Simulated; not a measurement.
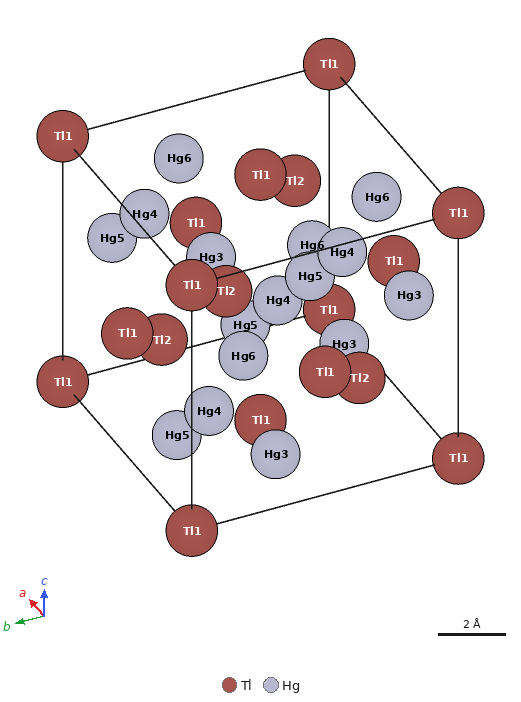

*The input geometry (spheres-only view of the cell 4 times as large as that of the calculation, set on its symmetry axes, seen at an oblique angle; atoms are numbered from 1 in the order of the input).*

**Single-point calculation of TlHg2**

- system: TlHg2 (Fd-3m, 6 atoms in the cell)
- method: DFT, PBE, plane waves, PAW, no spin polarisation

The structure was made by swapping elements on the sites of another compound; it need not be a known phase. Figures and captions count atoms from 1; the log counts them from 0 in places.

Input:
```yaml
crystal:
  lattice:
    - [0.0, 4.4269715443, 4.4269715443]
    - [4.4269715443, 0.0, 4.4269715443]
    - [4.4269715443, 4.4269715443, 0.0]
  atoms:
    - { symbol: Tl, position: [0.0, 0.0, 0.0] }
    - { symbol: Tl, position: [0.25, 0.25, 0.25] }
    - { symbol: Hg, position: [0.625, 0.625, 0.625] }
    - { symbol: Hg, position: [0.125, 0.625, 0.625] }
    - { symbol: Hg, position: [0.625, 0.625, 0.125] }
    - { symbol: Hg, position: [0.625, 0.125, 0.625] }
basis:
  ecutwfc: 420
kpoints:
  mp_grid: { grid: [8, 8, 8] }
hamiltonian:
  xc: pbe
scf:
  occupations: { method: gaussian, width: 0.1 }
  mixing: { preconditioner: local_kerker }
  convergence: { dr2_threshold: 1.0e-09 }
output:
  forces: true
  eigenvalues: true
  stress: true
```

Machine: 1 thread of Arm Neoverse V1, 24 GiB of memory available, shared host.

Launched with:
```bash
dft run input.yaml --threads 1 --pin off --max-ram 2560MiB --backend cpu --events-out ev --progress --plain --runs-dir out
```

The program's output:
```
Warning: output.stress: scf.convergence.dr2_threshold = 1e-9 eV is looser than the 6e-10 eV advised for a printed stress (1e-10 eV for each atom of the cell: 6). What an SCF threshold leaves in a stress goes as its square root, and in the free energy as the threshold itself, and one threshold admits the most on a small cell: of the crystals measured, under no hybrid functional and no lock of the moments, on runs that ended without the residual-converged pass, on stresses that held no estimate of that error, the worst erred by over 100 MPa in a component at 1e-7 eV an atom and by under 5 at 1e-10. Set scf.convergence.dr2_threshold to 6e-10 eV or tighter. The threshold is an SCF's pass mark: one that does not reach it within its budget of iterations ends unconverged, or closes short of it on a stop that the run arms, and scf.convergence.dr2_threshold's page says what that costs each kind of run
Engine: dft, aarch64-unknown-linux-gnu
Pseudopotentials: kind: paw
Pseudopotential: Tl, paw, valence charge 13, recommended cutoff 420 eV (normal), Tl.paw
Pseudopotential: Hg, paw, valence charge 20, recommended cutoff 420 eV (normal), Hg.paw
Functional definition: PBE
  parameter kappa = 0.804
  parameter beta = 0.06672455060314922
  exchange = pbe_x(kappa = kappa, mu = beta*pi^2/3)
  correlation = pbe_c(beta = beta)
Crystal: 6 atoms, lattice volume = 173.520 Å³
Basis set: ecut = 420 eV, 3383 PW (Γ), exchange–correlation on 90×90×90 points (8 copies of the dense FFT grid, shifted against one another)
Bands: 64, of which v1, the nominal top of the filled ones, is band 53 counted from 1 (52 counted from 0)
Symmetry: 48 space group operations
Space group: Fd-3m (ITA 227), of the structure as read, at distance tolerance 5.6e-5 Å
k-points: 29 of 512
Non-local potential: Tl, projectors of the file, l = 0: 2, l = 1: 2, l = 2: 2, l = 3: 1
Non-local potential: Hg, projectors of the file, l = 0: 3, l = 1: 2, l = 2: 2, l = 3: 1
PAW form: soft (Blöchl's): semilocal exchange-correlation on the pseudo side does not see the compensation charge
PAW one-centre angular grid: Tl, 590 points (default); XC on 64 Gauss nodes
PAW one-centre angular grid: Hg, 590 points (default); XC on 64 Gauss nodes
Initial density: superposition of atomic densities (neutral atoms: chi_scale 0, normalization atom), corrected by the library's trained network
Initial wavefunctions: pseudopotential atomic-orbital guess
Functional: x = pbe(κ = 0.804, μ = 0.2195149727645171), c = pbe(β = 0.06672455060314922)
SCF iter   1: F=—  HF=-78142.068915 eV  |F-HF|=—  |Δ(HF+E_count)|=         —  Δρ=8.55e-4  dr2=1.25e-3  ethr=1.77e-3  ⟨swp⟩=6.4  Hψ=6404  notcnv=0  defer=19
SCF iter   2: F=—  HF=-78142.072414 eV  |F-HF|=—  |Δ(HF+E_count)|=   3.50e-3  Δρ=5.40e-4  dr2=5.74e-4  ethr=1.18e-6  ⟨swp⟩=2.9  Hψ=4157  notcnv=0  defer=29
SCF iter   3: F=—  HF=-78142.072378 eV  |F-HF|=—  |Δ(HF+E_count)|=   3.56e-5  Δρ=1.43e-4  dr2=3.44e-5  ethr=5.42e-7  ⟨swp⟩=2.0  Hψ=2803  notcnv=0  defer=2
automatic band count: iteration 3 solves 62 bands in place of 64: the levels show a gap, and the empty bands left out lie too high to hold charge; the band table lists the bands solved (type scf.n_extra_bands for more)
SCF iter   4: F=—  HF=-78142.072387 eV  |F-HF|=—  |Δ(HF+E_count)|=   8.65e-6  Δρ=6.66e-5  dr2=7.00e-6  ethr=3.25e-8  ⟨swp⟩=2.7  Hψ=3160  notcnv=0  defer=2
SCF iter   5: F=—  HF=-78142.072518 eV  |F-HF|=—  |Δ(HF+E_count)|=   1.31e-4  Δρ=5.38e-6  dr2=7.27e-8  ethr=6.61e-9  ⟨swp⟩=2.0  Hψ=2495  notcnv=0  defer=2
SCF iter   6: F=—  HF=-78142.072518 eV  |F-HF|=—  |Δ(HF+E_count)|=  4.37e-10  Δρ=1.96e-6  dr2=4.83e-9  ethr=6.85e-11  ⟨swp⟩=2.0  Hψ=2851  notcnv=0  defer=2
SCF iter   7: F=-78142.072518 eV  HF=-78142.072518 eV  |F-HF|=2.91e-11  |Δ(HF+E_count)|=  8.29e-10  Δρ=2.20e-7  dr2=8.82e-11  ethr=1.00e-12  ⟨swp⟩=7.6  Hψ=6673  notcnv=0
SCF 1 converged in 7 iterations: F = -78142.072518 eV  dr2 = 8.82e-11
  greatest PAW one-centre occupation: 1.000 electrons in one spin orbital (limit 2), on the Hg atom at site 3 (counted from 0), in its partial waves of l = 0
```

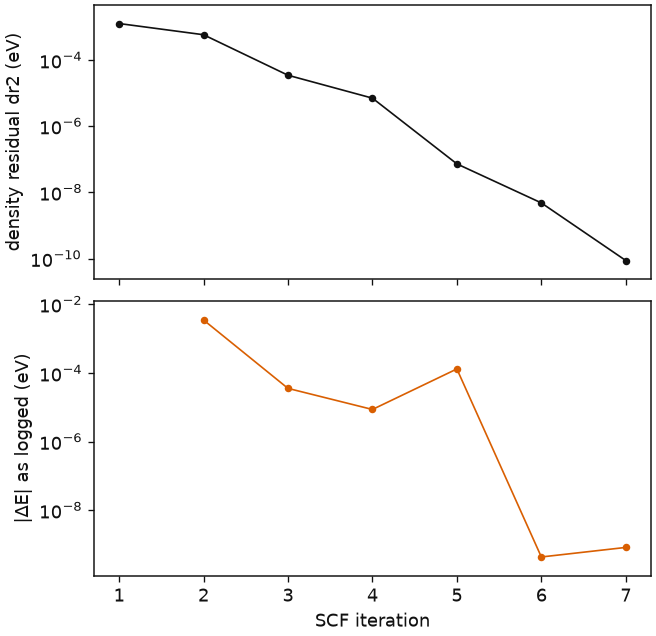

*Convergence of the self-consistent field: density residual dr2 and size of the energy change against the SCF iteration.*

The residual falls at every step.

```
SCF converged after 7 iterations
Free energy (F): -78142.072518 eV
Harris-Foulkes:  -78142.072518 eV  (|F-HF|=2.91e-11)
Internal energy: -78142.056232 eV  (E = F + TS)
E sigma→0 (E₀):  -78142.064375 eV
Entropy (-TS):   -0.016286 eV (-2.714 meV/atom)
Fermi energy:    11.209067 eV
--- Per-component energies (eV) ---
  E_band       = -1807.771906
  E_kinetic    = 3080.549491
  E_local      = -14147.446536  (includes V_loc(G=0)·N_el)
  E_nonlocal   = 923.317565
  E_hartree    = 5990.602484
  E_xc         = -1343.345884
  E_vxc        = -1333.088412  (∫ρ·V_xc dr)
  E_paw        = -60105.301013  (= ΣΔE_a)
  E_vpaw       = -2312.311630  (= ΣTr[D̂ρ^β])
  E_aug_tail   = 0.003780  (compensation charges beyond the density's cutoff)
  E_ewald      = -12540.436118
  E_smearing   = -0.016286  (= −TS)
  E_closure    = -0.000000  (closes the sum)
  Σ components = -78142.072518   (vs F -78142.072518, Δ=0.00e0)
--- Forces (eV/Å), atoms counted from 1 ---
  atom   1  Tl    -0.00000000     0.00000000    -0.00000000
  atom   2  Tl    -0.00000000    -0.00000000    -0.00000000
  atom   3  Hg     0.00000000    -0.00000000     0.00000000
  atom   4  Hg     0.00000000    -0.00000000    -0.00000000
  atom   5  Hg     0.00000000    -0.00000000     0.00000000
  atom   6  Hg     0.00000000    -0.00000000    -0.00000000
  max |Σ_I F_I| component: 1.39e-17 eV/Å
--- Stress (GPa, compression-positive) ---
       -0.010490       0.000000      -0.000000
        0.000000      -0.010490      -0.000000
        0.000000      -0.000000      -0.010490
  P = ⅓ Tr σ = -0.0105 GPa (-0.105 kbar)
--- Band table (eV; the first three rows and the last of 29) ---
  k-point 0: bands = ["-103.6771", "-103.6759", "-103.6759", "-103.6759", "-52.1549", "-52.1298", "-52.1298", "-52.1298", "-52.1208", "-52.1208", "-52.1062", "-52.1062", "-52.1062", "-52.1060", "-52.1060", "-52.1060", "-0.3513", "-0.3513", "-0.3513", "-0.3399", "-0.3399", "-0.2363", "-0.2363", "-0.2356", "-0.2356", "-0.2356", "2.3057", "3.0425", "3.5272", "3.5272", "3.5272", "3.7624", "3.7624", "4.0327", "4.0327", "4.0327", "4.7367", "4.7367", "4.7367", "4.8146", "4.8146", "4.8783", "4.8783", "4.8783", "5.4346", "5.4346", "5.4346", "6.6032", "7.5324", "10.1780", "10.1780", "10.1780", "10.3298", "10.5484", "10.5484", "10.5484", "12.7282", "12.7282", "12.7282", "13.1703", "13.1703", "18.1902"]
  k-point 1: bands = ["-103.6771", "-103.6759", "-103.6759", "-103.6759", "-52.1539", "-52.1296", "-52.1293", "-52.1293", "-52.1205", "-52.1205", "-52.1072", "-52.1069", "-52.1069", "-52.1062", "-52.1060", "-52.1060", "-0.3572", "-0.3572", "-0.3487", "-0.3330", "-0.3330", "-0.2453", "-0.2453", "-0.2397", "-0.2279", "-0.2279", "2.3981", "3.0937", "3.5404", "3.5621", "3.5621", "3.7846", "3.7846", "4.0113", "4.0600", "4.0600", "4.7191", "4.7191", "4.7356", "4.7984", "4.7984", "4.8196", "4.8762", "4.8762", "5.3571", "5.3571", "5.4346", "6.5575", "7.3085", "9.0297", "9.8769", "9.8769", "10.4674", "10.9444", "10.9444", "11.9626", "12.0978", "12.0978", "13.1617", "14.0827", "14.0827", "17.5129"]
  k-point 2: bands = ["-103.6770", "-103.6760", "-103.6759", "-103.6759", "-52.1512", "-52.1290", "-52.1283", "-52.1283", "-52.1196", "-52.1196", "-52.1106", "-52.1088", "-52.1088", "-52.1062", "-52.1060", "-52.1060", "-0.3616", "-0.3616", "-0.3454", "-0.3266", "-0.3266", "-0.2527", "-0.2527", "-0.2466", "-0.2232", "-0.2232", "2.6525", "3.2426", "3.5873", "3.6345", "3.6345", "3.8709", "3.8709", "3.9657", "4.1421", "4.1421", "4.6464", "4.6464", "4.6563", "4.7330", "4.7717", "4.7717", "4.8706", "4.8706", "5.1523", "5.1523", "5.4345", "6.1642", "6.9346", "8.2595", "9.6254", "9.6254", "10.7861", "10.8933", "10.8933", "12.2583", "12.2583", "13.7740", "14.1738", "15.3004", "15.3004", "16.2206"]
  k-point 28: bands = ["-103.6765", "-103.6765", "-103.6759", "-103.6759", "-52.1376", "-52.1376", "-52.1228", "-52.1228", "-52.1173", "-52.1173", "-52.1153", "-52.1153", "-52.1091", "-52.1091", "-52.1091", "-52.1091", "-0.3778", "-0.3778", "-0.3120", "-0.3120", "-0.2951", "-0.2951", "-0.2761", "-0.2761", "-0.2045", "-0.2045", "3.6361", "3.6361", "3.7926", "3.7926", "3.9319", "3.9319", "4.1706", "4.1706", "4.3490", "4.3490", "4.3729", "4.3729", "4.5543", "4.5543", "4.6642", "4.6642", "4.7156", "4.7156", "4.9137", "4.9137", "5.5147", "5.5147", "5.7271", "5.7271", "9.1839", "9.1839", "11.2317", "11.2317", "13.8574", "13.8574", "14.9312", "14.9312", "15.0890", "15.0890", "15.8221", "15.8221"]
```

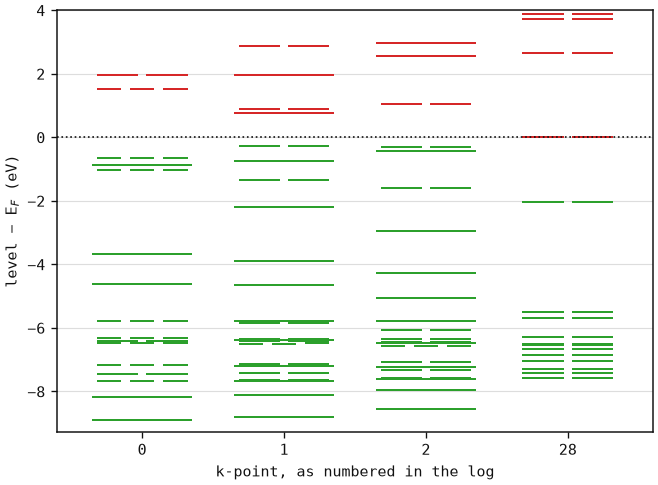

*Kohn–Sham levels near the Fermi level (dotted) at the few k-points that the log prints; levels within 0.02 eV of each other stand side by side.*

The system is metallic on the full mesh.

Summary:

| quantity | value |
| --- | --- |
| outcome | converged |
| space group (tolerance 0.01 Å) | Fd-3m (227) |
| electrons treated | 106 |
| free energy | −78142.0725 eV |
| Fermi energy | 11.209 eV |
| gap on the k-point mesh | none (metallic) |
| pressure | −0.01 GPa |
| largest force (length of the vector) | under 0.001 eV/Å |
| wall time | 15 s |
| peak memory | 0.54 GiB |

Notes:

Settings chosen away from the usual ones: scf.mixing.preconditioner set to local_kerker; scf.convergence.dr2_threshold set to 1e-09. Warnings of the run: the SCF threshold is looser than advised for the printed stress. Spin–orbit coupling is left out, which matters for Hg and Tl.
